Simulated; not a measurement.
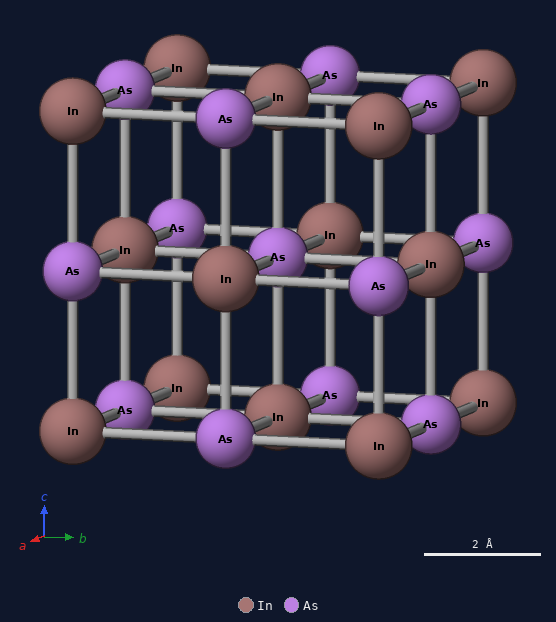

The structure as given in the input (ball-and-stick view of the cell 4 times as large as that of the calculation, set on its symmetry axes, seen slightly off an axis).

Run report: InAs, single-point calculation

InAs (2 atoms in the cell), computed with DFT, PBE, PAW with the program's default frozen-core files, scalar-relativistic, no spin polarisation.

Its volume is 0.93 times that of the source entry. It belongs to a series of runs on one base structure; here: volume scaled by 0.93, to set the pressure.

### The input
```yaml
crystal:
  lattice:
    - [0.0, 2.8072835029, 2.8072835029]
    - [2.8072835029, 0.0, 2.8072835029]
    - [2.8072835029, 2.8072835029, 0.0]
  atoms:
    - { symbol: In, position: [0.0, 0.0, 0.0] }
    - { symbol: As, position: [0.5, 0.5, 0.5] }
kpoints:
  mp_grid: { grid: [12, 12, 12] }
scf:
  occupations: { method: fermi_dirac, width: 0.1 }
hamiltonian:
  xc: pbe
  pseudopotentials: { kind: paw }
output:
  forces: true
  stress: true
  eigenvalues: true
```

Run as:
```bash
dft run input.yaml --threads 1 --pin off --max-ram 3584MiB --backend cpu --events-out ev --progress --plain --runs-dir out
```

### Output
```
Engine: dft, x86_64-unknown-linux-gnu
Pseudopotentials: kind: paw
Pseudopotential: In, paw, valence charge 13, recommended cutoff 420 eV (normal), In.paw
Pseudopotential: As, paw, valence charge 15, recommended cutoff 420 eV (normal), As.paw
Functional definition: PBE
  parameter kappa = 0.804
  parameter beta = 0.06672455060314922
  exchange = pbe_x(kappa = kappa, mu = beta*pi^2/3)
  correlation = pbe_c(beta = beta)
Crystal: 2 atoms, lattice volume = 44.248 Å³
Basis set: ecut = 420 eV, 893 PW (Γ), exchange–correlation on 54×54×54 points (8 copies of the dense FFT grid, shifted against one another)
Bands: 18, of which v1, the nominal top of the filled ones, is band 14 counted from 1 (13 counted from 0)
Symmetry: 48 space group operations
Space group: Fm-3m (ITA 225), of the structure as read, at distance tolerance 3.5e-5 Å
k-points: 72 of 1728
Non-local potential: In, projectors of the file, l = 0: 2, l = 1: 2, l = 2: 2, l = 3: 2
Non-local potential: As, projectors of the file, l = 0: 2, l = 1: 2, l = 2: 3, l = 3: 1
PAW form: soft (Blöchl's): semilocal exchange-correlation on the pseudo side does not see the compensation charge
PAW one-centre angular grid: In, 590 points (default); XC on 64 Gauss nodes
PAW one-centre angular grid: As, 590 points (default); XC on 64 Gauss nodes
Initial density: superposition of atomic densities (neutral atoms: chi_scale 0, normalization atom), corrected by the library's trained network
Initial wavefunctions: pseudopotential atomic-orbital guess
Functional: x = pbe(κ = 0.804, μ = 0.2195149727645171), c = pbe(β = 0.06672455060314922)
SCF iter   1: F=—  HF=-10454.037480 eV  |F-HF|=—  |Δ(HF+E_count)|=         —  Δρ=2.32e-3  dr2=4.89e-3  ethr=1.77e-3  ⟨swp⟩=5.3  Hψ=6102  notcnv=0
preconditioner: auto → Kerker (q_TF=auto, 2.528 Å⁻¹)  [metal: Δε(μ)=0.024 eV  Ē_g=15.030 eV  σ=0.100 eV  W_gap=0.06  n_scr=14 (ndim 8)  ℏωp=23.7 eV  f_vac=0.000  D(μ)=1.16/eV (n_scr^D=8)]
SCF iter   2: F=—  HF=-10454.035646 eV  |F-HF|=—  |Δ(HF+E_count)|=   1.83e-3  Δρ=1.43e-3  dr2=1.60e-3  ethr=1.75e-5  ⟨swp⟩=1.3  Hψ=2047  notcnv=0
SCF iter   3: F=—  HF=-10454.035347 eV  |F-HF|=—  |Δ(HF+E_count)|=   2.98e-4  Δρ=5.04e-4  dr2=1.44e-4  ethr=5.72e-6  ⟨swp⟩=2.0  Hψ=1511  notcnv=0
SCF iter   4: F=—  HF=-10454.035343 eV  |F-HF|=—  |Δ(HF+E_count)|=   4.00e-6  Δρ=2.48e-4  dr2=1.89e-5  ethr=5.14e-7  ⟨swp⟩=2.1  Hψ=1661  notcnv=0
SCF iter   5: F=—  HF=-10454.035353 eV  |F-HF|=—  |Δ(HF+E_count)|=   1.01e-5  Δρ=1.08e-4  dr2=4.59e-6  ethr=6.75e-8  ⟨swp⟩=2.0  Hψ=2282  notcnv=0
SCF iter   6: F=—  HF=-10454.035351 eV  |F-HF|=—  |Δ(HF+E_count)|=   2.23e-6  Δρ=5.92e-5  dr2=1.40e-6  ethr=1.64e-8  ⟨swp⟩=2.0  Hψ=2299  notcnv=0
SCF iter   7: F=-10454.035351 eV  HF=-10454.035351 eV  |F-HF|=4.46e-8  |Δ(HF+E_count)|=  3.27e-11  Δρ=1.61e-5  dr2=7.03e-8  ethr=3.57e-10  ⟨swp⟩=3.0  Hψ=5370  notcnv=0
SCF 1 converged in 7 iterations: F = -10454.035351 eV  dr2 = 7.03e-8
  greatest PAW one-centre occupation: 0.999 electrons in one spin orbital (limit 2), on the As atom at site 1 (counted from 0), in its partial waves of l = 2
```

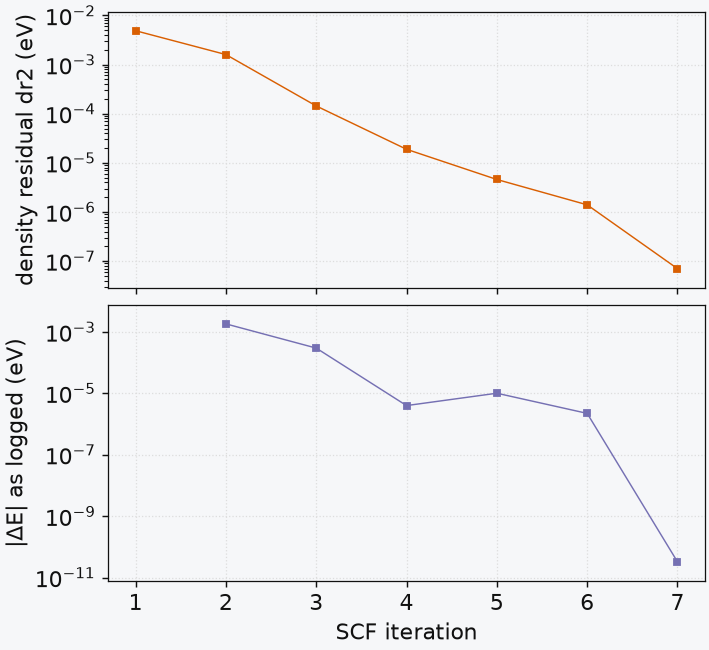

Convergence of the self-consistent field: density residual dr2 and size of the energy change against the SCF iteration. The residual falls at every step.

```
SCF converged after 7 iterations
Free energy (F): -10454.035351 eV
Harris-Foulkes:  -10454.035351 eV  (|F-HF|=4.46e-8)
Internal energy: -10453.998435 eV  (E = F + TS)
E sigma→0 (E₀):  -10454.016893 eV
Entropy (-TS):   -0.036916 eV (-18.458 meV/atom)
Fermi energy:    10.935147 eV
--- Per-component energies (eV) ---
  E_band       = -228.481401
  E_kinetic    = 347.124798
  E_local      = -2680.426350  (includes V_loc(G=0)·N_el)
  E_nonlocal   = -303.478740
  E_hartree    = 1329.326119
  E_xc         = -295.301670
  E_vxc        = -179.638435  (∫ρ·V_xc dr)
  E_paw        = -5989.773323  (= ΣΔE_a)
  E_vpaw       = -70.705025  (= ΣTr[D̂ρ^β])
  E_aug_tail   = 0.000032  (compensation charges beyond the density's cutoff)
  E_ewald      = -2861.469301
  E_smearing   = -0.036916  (= −TS)
  E_closure    = -0.000000  (closes the sum)
  Σ components = -10454.035351   (vs F -10454.035351, Δ=0.00e0)
--- Forces (eV/Å), atoms counted from 1 ---
  atom   1  In    -0.00000000     0.00000000    -0.00000000
  atom   2  As     0.00000000    -0.00000000     0.00000000
  max |Σ_I F_I| component: 8.38e-31 eV/Å
--- Stress (GPa, compression-positive) ---
        5.277401      -0.000000       0.000000
       -0.000000       5.277401       0.000000
       -0.000000      -0.000000       5.277401
  P = ⅓ Tr σ = 5.2774 GPa (52.774 kbar)
--- Band table (eV; the first three rows and the last of 72) ---
  k-point 0: bands = ["-24.2054", "-24.2054", "-24.1974", "-24.1974", "-24.1974", "-3.4672", "-3.4672", "-3.4450", "-3.4450", "-3.4450", "-1.6649", "10.7126", "10.7126", "10.7126", "10.8216", "18.2192", "18.2192", "18.2192"]
  k-point 1: bands = ["-24.2054", "-24.2054", "-24.1973", "-24.1973", "-24.1973", "-3.4708", "-3.4708", "-3.4453", "-3.4412", "-3.4412", "-1.5821", "9.3704", "10.7264", "10.7264", "12.0275", "17.4864", "17.9307", "17.9307"]
  k-point 2: bands = ["-24.2053", "-24.2053", "-24.1972", "-24.1971", "-24.1971", "-3.4827", "-3.4827", "-3.4466", "-3.4291", "-3.4291", "-1.3379", "7.9464", "10.7725", "10.7725", "12.9686", "16.7343", "16.9099", "16.9099"]
  k-point 71: bands = ["-24.2056", "-24.2045", "-24.1967", "-24.1967", "-24.1954", "-3.7245", "-3.4807", "-3.4243", "-3.4243", "-3.3448", "1.3222", "5.9937", "6.8950", "6.8950", "13.4131", "15.2408", "17.8995", "17.8995"]
```

### Results in brief

| quantity | value |
| --- | --- |
| outcome | converged |
| space group (tolerance 0.01 Å) | Fm-3m (225) |
| electrons treated | 28 |
| free energy | −10454.0354 eV |
| Fermi energy | 10.935 eV |
| pressure | 5.28 GPa |
| largest force (length of the vector) | under 0.001 eV/Å |
| hardware | 1 thread of Intel Xeon (Granite Rapids), 32 GiB of memory available, shared host |
| wall time | 1.7 s |
| peak memory | 0.41 GiB |

### Notes

The cell is under a pressure of 5.3 GPa at this level, so it is not at its equilibrium volume.
